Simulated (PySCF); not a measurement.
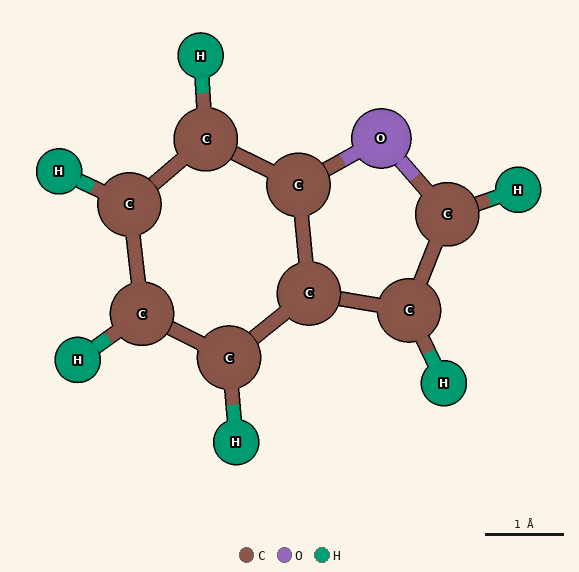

This is the input geometry for a relaxation of C8H6O. A ball-and-stick model, seen at a tilt.

The start comes from GFN2-xTB. Its atoms were then displaced at random by about 0.01 Å.

Computed with PBE0-D3(BJ)/def2-SVP geometry optimisation, gas phase (PySCF).

```xyz
15

C    -1.9090   -0.6467   -0.0074
C    -1.9531    0.7695   -0.0703
C    -0.8010    1.5091   -0.0849
C     0.4445    0.8079   -0.0296
O     1.6667    1.2984   -0.0323
C     2.4983    0.2441    0.0330
C     1.8463   -0.9400    0.0688
C     0.4629   -0.5973    0.0249
C    -0.7469   -1.3175    0.0568
H    -2.8704   -1.1582    0.0037
H    -2.9060    1.2828   -0.0974
H    -0.7810    2.5897   -0.1125
H     3.5244    0.4693    0.0377
H     2.2465   -1.9164    0.1210
H    -0.7375   -2.4121    0.0815
```

### Predict the outcome.

After 7 geometry steps the energy has fallen by 4.71 kcal/mol. The atom that moves furthest after the best rigid fit is H14 (0.064 Å). Largest moves by element: H 0.064 Å, C 0.045 Å, O 0.010 Å. Among the contacts that change: C1–C9 1.343 → 1.389 Å, C3–C4 1.430 → 1.390 Å, C4–O5 1.317 → 1.354 Å, C6–H13 1.051 → 1.087 Å. Among the angles between lasting bonds that change: C3–C4–C8 120.2° → 123.5°, C2–C1–H10 116.2° → 119.1°, C4–C3–H12 118.3° → 121.2°.

Final geometry:

```xyz
15

C    -1.9452   -0.6270   -0.0061
C    -1.9600    0.7782   -0.0650
C    -0.7799    1.5150   -0.0767
C     0.4042    0.7891   -0.0267
O     1.6581    1.2998   -0.0283
C     2.5096    0.2451    0.0298
C     1.8546   -0.9435    0.0695
C     0.4523   -0.6162    0.0331
C    -0.7513   -1.3360    0.0435
H    -2.8938   -1.1687    0.0008
H    -2.9175    1.3023   -0.1025
H    -0.7732    2.6050   -0.1222
H     3.5674    0.4970    0.0360
H     2.3091   -1.9301    0.1184
H    -0.7498   -2.4273    0.0890
```

After the run, drawn alike:

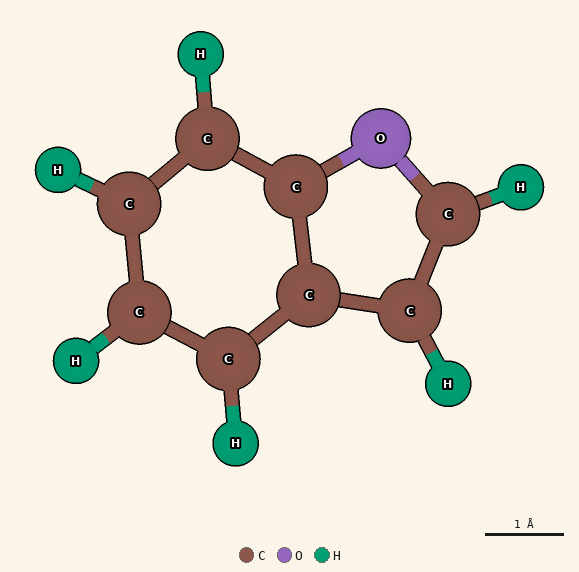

The PBE0-D3(BJ)/def2-SVP geometry optimisation behind this (15 atoms in its input) took 77 s on one thread of Intel Xeon at 2.6 GHz, with a peak memory of 0.64 GiB. The host was shared with other jobs.
